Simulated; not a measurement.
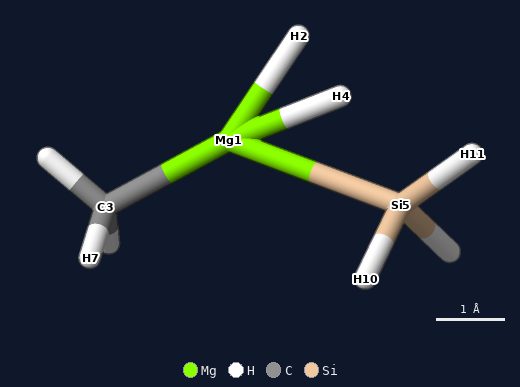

The structure as given in the input (stick view, seen at a tilt; atoms are numbered from 1 in the order of the input). Sticks mark near contacts.

## Run report: CH8MgSi, molecular dynamics (part 1 of 5)

- system: CH8MgSi
- method: RKS PBE-D4/def2-SVP

It belongs to a series of runs on one base structure; here: dynamics from the highest image of the converged band. Figures and captions count atoms from 1; the log counts them from 0 in places.

Input:
```yaml
crystal:
  periodic: [false, false, false]
  atoms:
    - { symbol: Mg, position_ang: [0.576144, -0.463352, 0.485131] }
    - { symbol: H, position_ang: [0.595949, -2.153512, -0.265499] }
    - { symbol: C, position_ang: [1.223356, 0.91344, 1.929286] }
    - { symbol: H, position_ang: [-0.135574, -1.494929, -0.840006] }
    - { symbol: Si, position_ang: [-1.28926, -0.243491, -1.699753] }
    - { symbol: H, position_ang: [1.973161, 1.613336, 1.503403] }
    - { symbol: H, position_ang: [0.374921, 1.524063, 2.304443] }
    - { symbol: H, position_ang: [1.693044, 0.403385, 2.79601] }
    - { symbol: H, position_ang: [-0.613085, 0.504924, -2.827262] }
    - { symbol: H, position_ang: [-2.263811, 0.718864, -1.049495] }
    - { symbol: H, position_ang: [-2.134744, -1.32273, -2.336358] }
basis:
  gaussian: { orbitals: def2-SVP }
hamiltonian:
  xc: pbe
  dispersion: d4
md:
  timestep: 0.5
  n_steps: 200
  ensemble: nve
  temperature: 100.0
  initial_velocities: maxwell_boltzmann
  seed: 5688
```

Command:
```bash
dft run input.yaml --threads 2 --pin off --max-ram 3072MiB --backend cpu --events-out ev --progress --plain --runs-dir out
```

Output:
```
Engine: dft, x86_64-unknown-linux-gnu
Functional definition: PBE
  parameter kappa = 0.804
  parameter beta = 0.06672455060314922
  exchange = pbe_x(kappa = kappa, mu = beta*pi^2/3)
  correlation = pbe_c(beta = beta)
997 factors; their error is unknown
mean field evaluation 1: about -14462.3128 eV, gradient 5.9e1 eV
mean field evaluation 2: about -14435.8430 eV, gradient 9.2e1 eV
mean field evaluation 4: about -14472.1322 eV, gradient 6.5e0 eV
mean field evaluation 8: about -14472.3378 eV, gradient 2.0e-1 eV
mean field evaluation 16: about -14472.2766 eV, gradient 1.5e-4 eV
mean field -14472.27659258 eV, -531.8463551160 hartree, gradient 2.7e-5 eV, S^2 0.000000; 0 other end points of the search recorded, 0 dependent functions left out
the calculation of the forces begins
reference -14472.27664394 eV, -531.8463570035 hartree; 20, 20 occupied and 70, 70 virtual orbitals, 997 factors
md step     0: t =     0.00 fs  T =   100.0 K  F+E_penalty+E_count = -14472.43987041 eV  E_kin = 0.116334 eV  conserved = -14472.32353641 eV  (26 SCF iters)
these checks for a lower state are left out or cut short: starts, cluster_reference, orbital_swaps, neighbouring_geometries, increment
997 factors; their error is unknown
mean field -14472.27532578 eV, -531.8463085617 hartree, gradient 1.1e-5 eV, S^2 0.000000; 0 other end points of the search recorded, 0 dependent functions left out
the calculation of the forces begins
reference -14472.27537720 eV, -531.8463104516 hartree; 20, 20 occupied and 70, 70 virtual orbitals, 997 factors
md step     1: t =     0.50 fs  T =    98.9 K  F+E_penalty+E_count = -14472.43859548 eV  E_kin = 0.115073 eV  conserved = -14472.32352265 eV  (29 SCF iters, 13 dispersion substeps)
[... from here on the SCF iterations and repeated set-up lines of each step are left out, up to the last step ...]
md step     2: t =     1.00 fs  T =    96.8 K  F+E_penalty+E_count = -14472.43611585 eV  E_kin = 0.112620 eV  conserved = -14472.32349550 eV  (30 SCF iters, 13 dispersion substeps)
md step     3: t =     1.50 fs  T =    94.0 K  F+E_penalty+E_count = -14472.43284399 eV  E_kin = 0.109383 eV  conserved = -14472.32346137 eV  (29 SCF iters, 13 dispersion substeps)
md step     4: t =     2.00 fs  T =    91.0 K  F+E_penalty+E_count = -14472.42930701 eV  E_kin = 0.105879 eV  conserved = -14472.32342752 eV  (29 SCF iters, 13 dispersion substeps)
md step     5: t =     2.50 fs  T =    88.2 K  F+E_penalty+E_count = -14472.42603199 eV  E_kin = 0.102632 eV  conserved = -14472.32340014 eV  (29 SCF iters, 13 dispersion substeps)
md step     6: t =     3.00 fs  T =    86.0 K  F+E_penalty+E_count = -14472.42344670 eV  E_kin = 0.100064 eV  conserved = -14472.32338273 eV  (29 SCF iters, 13 dispersion substeps)
md step     7: t =     3.50 fs  T =    84.6 K  F+E_penalty+E_count = -14472.42181955 eV  E_kin = 0.098443 eV  conserved = -14472.32337685 eV  (31 SCF iters, 13 dispersion substeps)
md step     8: t =     4.00 fs  T =    84.1 K  F+E_penalty+E_count = -14472.42124472 eV  E_kin = 0.097865 eV  conserved = -14472.32337977 eV  (30 SCF iters, 13 dispersion substeps)
md step     9: t =     4.50 fs  T =    84.5 K  F+E_penalty+E_count = -14472.42168082 eV  E_kin = 0.098294 eV  conserved = -14472.32338642 eV  (30 SCF iters, 13 dispersion substeps)
md step    10: t =     5.00 fs  T =    85.6 K  F+E_penalty+E_count = -14472.42302920 eV  E_kin = 0.099638 eV  conserved = -14472.32339087 eV  (29 SCF iters, 13 dispersion substeps)
md step    11: t =     5.50 fs  T =    87.5 K  F+E_penalty+E_count = -14472.42523236 eV  E_kin = 0.101845 eV  conserved = -14472.32338698 eV  (29 SCF iters, 13 dispersion substeps)
md step    12: t =     6.00 fs  T =    90.3 K  F+E_penalty+E_count = -14472.42836826 eV  E_kin = 0.104997 eV  conserved = -14472.32337122 eV  (29 SCF iters, 13 dispersion substeps)
md step    13: t =     6.50 fs  T =    94.0 K  F+E_penalty+E_count = -14472.43270615 eV  E_kin = 0.109362 eV  conserved = -14472.32334371 eV  (29 SCF iters, 13 dispersion substeps)
md step    14: t =     7.00 fs  T =    99.2 K  F+E_penalty+E_count = -14472.43870110 eV  E_kin = 0.115392 eV  conserved = -14472.32330958 eV  (30 SCF iters, 13 dispersion substeps)
md step    15: t =     7.50 fs  T =   106.3 K  F+E_penalty+E_count = -14472.44691636 eV  E_kin = 0.123639 eV  conserved = -14472.32327725 eV  (29 SCF iters, 13 dispersion substeps)
md step    16: t =     8.00 fs  T =   115.7 K  F+E_penalty+E_count = -14472.45789291 eV  E_kin = 0.134637 eV  conserved = -14472.32325639 eV  (29 SCF iters, 13 dispersion substeps)
md step    17: t =     8.50 fs  T =   127.9 K  F+E_penalty+E_count = -14472.47200446 eV  E_kin = 0.148750 eV  conserved = -14472.32325453 eV  (28 SCF iters, 13 dispersion substeps)
md step    18: t =     9.00 fs  T =   142.8 K  F+E_penalty+E_count = -14472.48934525 eV  E_kin = 0.166071 eV  conserved = -14472.32327451 eV  (28 SCF iters, 13 dispersion substeps)
md step    19: t =     9.50 fs  T =   160.2 K  F+E_penalty+E_count = -14472.50968437 eV  E_kin = 0.186367 eV  conserved = -14472.32331732 eV  (28 SCF iters, 13 dispersion substeps)
md step    20: t =    10.00 fs  T =   179.7 K  F+E_penalty+E_count = -14472.53247320 eV  E_kin = 0.209093 eV  conserved = -14472.32338041 eV  (28 SCF iters, 13 dispersion substeps)
md step    21: t =    10.50 fs  T =   200.6 K  F+E_penalty+E_count = -14472.55688573 eV  E_kin = 0.233422 eV  conserved = -14472.32346378 eV  (28 SCF iters, 13 dispersion substeps)
md step    22: t =    11.00 fs  T =   222.0 K  F+E_penalty+E_count = -14472.58183733 eV  E_kin = 0.258268 eV  conserved = -14472.32356957 eV  (28 SCF iters, 15 dispersion substeps)
md step    23: t =    11.50 fs  T =   242.6 K  F+E_penalty+E_count = -14472.60596827 eV  E_kin = 0.282266 eV  conserved = -14472.32370183 eV  (28 SCF iters, 15 dispersion substeps)
md step    24: t =    12.00 fs  T =   261.1 K  F+E_penalty+E_count = -14472.62760748 eV  E_kin = 0.303747 eV  conserved = -14472.32386014 eV  (27 SCF iters, 15 dispersion substeps)
md step    25: t =    12.50 fs  T =   275.7 K  F+E_penalty+E_count = -14472.64479417 eV  E_kin = 0.320760 eV  conserved = -14472.32403464 eV  (28 SCF iters, 15 dispersion substeps)
md step    26: t =    13.00 fs  T =   284.7 K  F+E_penalty+E_count = -14472.65545290 eV  E_kin = 0.331256 eV  conserved = -14472.32419683 eV  (27 SCF iters, 15 dispersion substeps)
md step    27: t =    13.50 fs  T =   286.7 K  F+E_penalty+E_count = -14472.65782282 eV  E_kin = 0.333525 eV  conserved = -14472.32429811 eV  (27 SCF iters, 15 dispersion substeps)
md step    28: t =    14.00 fs  T =   281.0 K  F+E_penalty+E_count = -14472.65115339 eV  E_kin = 0.326871 eV  conserved = -14472.32428267 eV  (27 SCF iters, 15 dispersion substeps)
md step    29: t =    14.50 fs  T =   268.5 K  F+E_penalty+E_count = -14472.63650070 eV  E_kin = 0.312393 eV  conserved = -14472.32410787 eV  (27 SCF iters, 15 dispersion substeps)
md step    30: t =    15.00 fs  T =   252.3 K  F+E_penalty+E_count = -14472.61727723 eV  E_kin = 0.293498 eV  conserved = -14472.32377909 eV  (27 SCF iters, 15 dispersion substeps)
md step    31: t =    15.50 fs  T =   237.0 K  F+E_penalty+E_count = -14472.59907284 eV  E_kin = 0.275699 eV  conserved = -14472.32337351 eV  (27 SCF iters, 15 dispersion substeps)
md step    32: t =    16.00 fs  T =   228.1 K  F+E_penalty+E_count = -14472.58842819 eV  E_kin = 0.265400 eV  conserved = -14472.32302864 eV  (28 SCF iters, 15 dispersion substeps)
md step    33: t =    16.50 fs  T =   230.3 K  F+E_penalty+E_count = -14472.59075861 eV  E_kin = 0.267872 eV  conserved = -14472.32288676 eV  (28 SCF iters, 15 dispersion substeps)
md step    34: t =    17.00 fs  T =   245.2 K  F+E_penalty+E_count = -14472.60826125 eV  E_kin = 0.285244 eV  conserved = -14472.32301735 eV  (28 SCF iters, 15 dispersion substeps)
md step    35: t =    17.50 fs  T =   271.2 K  F+E_penalty+E_count = -14472.63889647 eV  E_kin = 0.315518 eV  conserved = -14472.32337831 eV  (27 SCF iters, 15 dispersion substeps)
md step    36: t =    18.00 fs  T =   303.6 K  F+E_penalty+E_count = -14472.67702889 eV  E_kin = 0.353191 eV  conserved = -14472.32383779 eV  (27 SCF iters, 15 dispersion substeps)
md step    37: t =    18.50 fs  T =   336.2 K  F+E_penalty+E_count = -14472.71539574 eV  E_kin = 0.391150 eV  conserved = -14472.32424530 eV  (28 SCF iters, 17 dispersion substeps)
md step    38: t =    19.00 fs  T =   363.5 K  F+E_penalty+E_count = -14472.74738612 eV  E_kin = 0.422889 eV  conserved = -14472.32449738 eV  (26 SCF iters, 17 dispersion substeps)
md step    39: t =    19.50 fs  T =   381.7 K  F+E_penalty+E_count = -14472.76866198 eV  E_kin = 0.444099 eV  conserved = -14472.32456289 eV  (28 SCF iters, 17 dispersion substeps)
md step    40: t =    20.00 fs  T =   389.6 K  F+E_penalty+E_count = -14472.77771798 eV  E_kin = 0.453249 eV  conserved = -14472.32446864 eV  (28 SCF iters, 17 dispersion substeps)
md step    41: t =    20.50 fs  T =   387.9 K  F+E_penalty+E_count = -14472.77555760 eV  E_kin = 0.451289 eV  conserved = -14472.32426908 eV  (28 SCF iters, 17 dispersion substeps)
md step    42: t =    21.00 fs  T =   379.0 K  F+E_penalty+E_count = -14472.76491579 eV  E_kin = 0.440896 eV  conserved = -14472.32401974 eV  (28 SCF iters, 17 dispersion substeps)
md step    43: t =    21.50 fs  T =   365.9 K  F+E_penalty+E_count = -14472.74941024 eV  E_kin = 0.425643 eV  conserved = -14472.32376757 eV  (28 SCF iters, 17 dispersion substeps)
md step    44: t =    22.00 fs  T =   351.8 K  F+E_penalty+E_count = -14472.73281579 eV  E_kin = 0.409271 eV  conserved = -14472.32354490 eV  (28 SCF iters, 17 dispersion substeps)
md step    45: t =    22.50 fs  T =   339.7 K  F+E_penalty+E_count = -14472.71853574 eV  E_kin = 0.395163 eV  conserved = -14472.32337226 eV  (27 SCF iters, 17 dispersion substeps)
md step    46: t =    23.00 fs  T =   331.8 K  F+E_penalty+E_count = -14472.70925387 eV  E_kin = 0.385994 eV  conserved = -14472.32325970 eV  (28 SCF iters, 17 dispersion substeps)
md step    47: t =    23.50 fs  T =   329.7 K  F+E_penalty+E_count = -14472.70674418 eV  E_kin = 0.383535 eV  conserved = -14472.32320955 eV  (27 SCF iters, 17 dispersion substeps)
md step    48: t =    24.00 fs  T =   334.0 K  F+E_penalty+E_count = -14472.71181021 eV  E_kin = 0.388593 eV  conserved = -14472.32321748 eV  (28 SCF iters, 17 dispersion substeps)
md step    49: t =    24.50 fs  T =   344.7 K  F+E_penalty+E_count = -14472.72433118 eV  E_kin = 0.401057 eV  conserved = -14472.32327379 eV  (27 SCF iters, 17 dispersion substeps)
md step    50: t =    25.00 fs  T =   361.0 K  F+E_penalty+E_count = -14472.74338998 eV  E_kin = 0.420022 eV  conserved = -14472.32336814 eV  (27 SCF iters, 17 dispersion substeps)
md step    51: t =    25.50 fs  T =   381.6 K  F+E_penalty+E_count = -14472.76744144 eV  E_kin = 0.443953 eV  conserved = -14472.32348868 eV  (27 SCF iters, 17 dispersion substeps)
md step    52: t =    26.00 fs  T =   404.8 K  F+E_penalty+E_count = -14472.79449974 eV  E_kin = 0.470876 eV  conserved = -14472.32362325 eV  (27 SCF iters, 17 dispersion substeps)
md step    53: t =    26.50 fs  T =   428.6 K  F+E_penalty+E_count = -14472.82232608 eV  E_kin = 0.498564 eV  conserved = -14472.32376239 eV  (27 SCF iters, 17 dispersion substeps)
md step    54: t =    27.00 fs  T =   451.0 K  F+E_penalty+E_count = -14472.84860444 eV  E_kin = 0.524709 eV  conserved = -14472.32389501 eV  (27 SCF iters, 19 dispersion substeps)
md step    55: t =    27.50 fs  T =   470.3 K  F+E_penalty+E_count = -14472.87112751 eV  E_kin = 0.547117 eV  conserved = -14472.32401052 eV  (27 SCF iters, 19 dispersion substeps)
md step    56: t =    28.00 fs  T =   484.7 K  F+E_penalty+E_count = -14472.88799194 eV  E_kin = 0.563897 eV  conserved = -14472.32409503 eV  (26 SCF iters, 19 dispersion substeps)
md step    57: t =    28.50 fs  T =   493.1 K  F+E_penalty+E_count = -14472.89782258 eV  E_kin = 0.573689 eV  conserved = -14472.32413349 eV  (26 SCF iters, 19 dispersion substeps)
md step    58: t =    29.00 fs  T =   495.0 K  F+E_penalty+E_count = -14472.90001040 eV  E_kin = 0.575900 eV  conserved = -14472.32411050 eV  (27 SCF iters, 19 dispersion substeps)
md step    59: t =    29.50 fs  T =   490.8 K  F+E_penalty+E_count = -14472.89493432 eV  E_kin = 0.570919 eV  conserved = -14472.32401578 eV  (26 SCF iters, 19 dispersion substeps)
md step    60: t =    30.00 fs  T =   481.6 K  F+E_penalty+E_count = -14472.88409275 eV  E_kin = 0.560240 eV  conserved = -14472.32385253 eV  (27 SCF iters, 19 dispersion substeps)
md step    61: t =    30.50 fs  T =   469.7 K  F+E_penalty+E_count = -14472.87003912 eV  E_kin = 0.546398 eV  conserved = -14472.32364093 eV  (27 SCF iters, 19 dispersion substeps)
md step    62: t =    31.00 fs  T =   457.8 K  F+E_penalty+E_count = -14472.85604569 eV  E_kin = 0.532625 eV  conserved = -14472.32342117 eV  (27 SCF iters, 19 dispersion substeps)
md step    63: t =    31.50 fs  T =   448.9 K  F+E_penalty+E_count = -14472.84547962 eV  E_kin = 0.522234 eV  conserved = -14472.32324522 eV  (27 SCF iters, 19 dispersion substeps)
md step    64: t =    32.00 fs  T =   445.1 K  F+E_penalty+E_count = -14472.84101362 eV  E_kin = 0.517853 eV  conserved = -14472.32316040 eV  (27 SCF iters, 19 dispersion substeps)
md step    65: t =    32.50 fs  T =   447.6 K  F+E_penalty+E_count = -14472.84391717 eV  E_kin = 0.520727 eV  conserved = -14472.32319057 eV  (27 SCF iters, 19 dispersion substeps)
md step    66: t =    33.00 fs  T =   455.9 K  F+E_penalty+E_count = -14472.85370414 eV  E_kin = 0.530379 eV  conserved = -14472.32332465 eV  (27 SCF iters, 19 dispersion substeps)
md step    67: t =    33.50 fs  T =   468.3 K  F+E_penalty+E_count = -14472.86829727 eV  E_kin = 0.544776 eV  conserved = -14472.32352174 eV  (26 SCF iters, 19 dispersion substeps)
md step    68: t =    34.00 fs  T =   482.2 K  F+E_penalty+E_count = -14472.88464356 eV  E_kin = 0.560917 eV  conserved = -14472.32372624 eV  (27 SCF iters, 19 dispersion substeps)
md step    69: t =    34.50 fs  T =   494.8 K  F+E_penalty+E_count = -14472.89953904 eV  E_kin = 0.575648 eV  conserved = -14472.32389098 eV  (27 SCF iters, 19 dispersion substeps)
md step    70: t =    35.00 fs  T =   504.0 K  F+E_penalty+E_count = -14472.91035634 eV  E_kin = 0.586368 eV  conserved = -14472.32398808 eV  (27 SCF iters, 19 dispersion substeps)
md step    71: t =    35.50 fs  T =   508.4 K  F+E_penalty+E_count = -14472.91548494 eV  E_kin = 0.591472 eV  conserved = -14472.32401282 eV  (27 SCF iters, 19 dispersion substeps)
md step    72: t =    36.00 fs  T =   507.6 K  F+E_penalty+E_count = -14472.91443512 eV  E_kin = 0.590460 eV  conserved = -14472.32397513 eV  (27 SCF iters, 19 dispersion substeps)
md step    73: t =    36.50 fs  T =   501.8 K  F+E_penalty+E_count = -14472.90769559 eV  E_kin = 0.583802 eV  conserved = -14472.32389373 eV  (27 SCF iters, 19 dispersion substeps)
md step    74: t =    37.00 fs  T =   492.3 K  F+E_penalty+E_count = -14472.89646226 eV  E_kin = 0.572674 eV  conserved = -14472.32378795 eV  (27 SCF iters, 19 dispersion substeps)
md step    75: t =    37.50 fs  T =   480.2 K  F+E_penalty+E_count = -14472.88235200 eV  E_kin = 0.558680 eV  conserved = -14472.32367234 eV  (27 SCF iters, 19 dispersion substeps)
md step    76: t =    38.00 fs  T =   467.3 K  F+E_penalty+E_count = -14472.86716937 eV  E_kin = 0.543612 eV  conserved = -14472.32355700 eV  (27 SCF iters, 19 dispersion substeps)
md step    77: t =    38.50 fs  T =   455.0 K  F+E_penalty+E_count = -14472.85274041 eV  E_kin = 0.529292 eV  conserved = -14472.32344822 eV  (27 SCF iters, 19 dispersion substeps)
md step    78: t =    39.00 fs  T =   444.8 K  F+E_penalty+E_count = -14472.84080327 eV  E_kin = 0.517452 eV  conserved = -14472.32335154 eV  (27 SCF iters, 19 dispersion substeps)
md step    79: t =    39.50 fs  T =   438.1 K  F+E_penalty+E_count = -14472.83291974 eV  E_kin = 0.509650 eV  conserved = -14472.32326964 eV  (27 SCF iters, 19 dispersion substeps)
md step    80: t =    40.00 fs  T =   436.0 K  F+E_penalty+E_count = -14472.83039432 eV  E_kin = 0.507183 eV  conserved = -14472.32321129 eV  (27 SCF iters, 19 dispersion substeps)
md step    81: t =    40.50 fs  T =   439.2 K  F+E_penalty+E_count = -14472.83415492 eV  E_kin = 0.510970 eV  conserved = -14472.32318465 eV  (27 SCF iters, 19 dispersion substeps)
md step    82: t =    41.00 fs  T =   448.2 K  F+E_penalty+E_count = -14472.84461883 eV  E_kin = 0.521420 eV  conserved = -14472.32319880 eV  (27 SCF iters, 19 dispersion substeps)
md step    83: t =    41.50 fs  T =   462.7 K  F+E_penalty+E_count = -14472.86155317 eV  E_kin = 0.538292 eV  conserved = -14472.32326076 eV  (27 SCF iters, 19 dispersion substeps)
md step    84: t =    42.00 fs  T =   481.9 K  F+E_penalty+E_count = -14472.88397434 eV  E_kin = 0.560602 eV  conserved = -14472.32337210 eV  (27 SCF iters, 19 dispersion substeps)
md step    85: t =    42.50 fs  T =   504.2 K  F+E_penalty+E_count = -14472.91013405 eV  E_kin = 0.586607 eV  conserved = -14472.32352676 eV  (27 SCF iters, 19 dispersion substeps)
md step    86: t =    43.00 fs  T =   527.7 K  F+E_penalty+E_count = -14472.93762819 eV  E_kin = 0.613918 eV  conserved = -14472.32370986 eV  (26 SCF iters, 19 dispersion substeps)
md step    87: t =    43.50 fs  T =   549.9 K  F+E_penalty+E_count = -14472.96364456 eV  E_kin = 0.639747 eV  conserved = -14472.32389803 eV  (27 SCF iters, 19 dispersion substeps)
md step    88: t =    44.00 fs  T =   568.4 K  F+E_penalty+E_count = -14472.98534141 eV  E_kin = 0.661280 eV  conserved = -14472.32406174 eV  (26 SCF iters, 19 dispersion substeps)
md step    89: t =    44.50 fs  T =   581.2 K  F+E_penalty+E_count = -14473.00031995 eV  E_kin = 0.676154 eV  conserved = -14472.32416644 eV  (27 SCF iters, 19 dispersion substeps)
md step    90: t =    45.00 fs  T =   587.1 K  F+E_penalty+E_count = -14473.00714200 eV  E_kin = 0.682958 eV  conserved = -14472.32418366 eV  (27 SCF iters, 19 dispersion substeps)
md step    91: t =    45.50 fs  T =   586.0 K  F+E_penalty+E_count = -14473.00577674 eV  E_kin = 0.681683 eV  conserved = -14472.32409417 eV  (27 SCF iters, 19 dispersion substeps)
md step    92: t =    46.00 fs  T =   579.3 K  F+E_penalty+E_count = -14472.99785667 eV  E_kin = 0.673954 eV  conserved = -14472.32390245 eV  (27 SCF iters, 19 dispersion substeps)
md step    93: t =    46.50 fs  T =   569.8 K  F+E_penalty+E_count = -14472.98656991 eV  E_kin = 0.662926 eV  conserved = -14472.32364399 eV  (27 SCF iters, 19 dispersion substeps)
md step    94: t =    47.00 fs  T =   561.1 K  F+E_penalty+E_count = -14472.97608404 eV  E_kin = 0.652702 eV  conserved = -14472.32338175 eV  (27 SCF iters, 19 dispersion substeps)
md step    95: t =    47.50 fs  T =   556.5 K  F+E_penalty+E_count = -14472.97055244 eV  E_kin = 0.647361 eV  conserved = -14472.32319101 eV  (27 SCF iters, 19 dispersion substeps)
md step    96: t =    48.00 fs  T =   558.6 K  F+E_penalty+E_count = -14472.97296334 eV  E_kin = 0.649832 eV  conserved = -14472.32313135 eV  (27 SCF iters, 19 dispersion substeps)
md step    97: t =    48.50 fs  T =   568.2 K  F+E_penalty+E_count = -14472.98425125 eV  E_kin = 0.661033 eV  conserved = -14472.32321872 eV  (27 SCF iters, 19 dispersion substeps)
md step    98: t =    49.00 fs  T =   584.2 K  F+E_penalty+E_count = -14473.00305168 eV  E_kin = 0.679632 eV  conserved = -14472.32341996 eV  (27 SCF iters, 19 dispersion substeps)
md step    99: t =    49.50 fs  T =   603.9 K  F+E_penalty+E_count = -14473.02619995 eV  E_kin = 0.702532 eV  conserved = -14472.32366759 eV  (27 SCF iters, 19 dispersion substeps)
md step   100: t =    50.00 fs  T =   623.9 K  F+E_penalty+E_count = -14473.04975098 eV  E_kin = 0.725862 eV  conserved = -14472.32388923 eV  (26 SCF iters, 19 dispersion substeps)
md step   101: t =    50.50 fs  T =   641.3 K  F+E_penalty+E_count = -14473.07009379 eV  E_kin = 0.746061 eV  conserved = -14472.32403249 eV  (27 SCF iters, 21 dispersion substeps)
md step   102: t =    51.00 fs  T =   653.9 K  F+E_penalty+E_count = -14473.08477756 eV  E_kin = 0.760701 eV  conserved = -14472.32407673 eV  (27 SCF iters, 21 dispersion substeps)
```

The PBE-D4/def2-SVP dynamics run behind this (11 atoms in its input) took 5.2 min (wall time) on 2 threads of Intel Xeon Platinum 8259CL (Skylake/Cascade Lake), with a peak memory of 0.16 GiB. The host was shared, and the program was a development build.
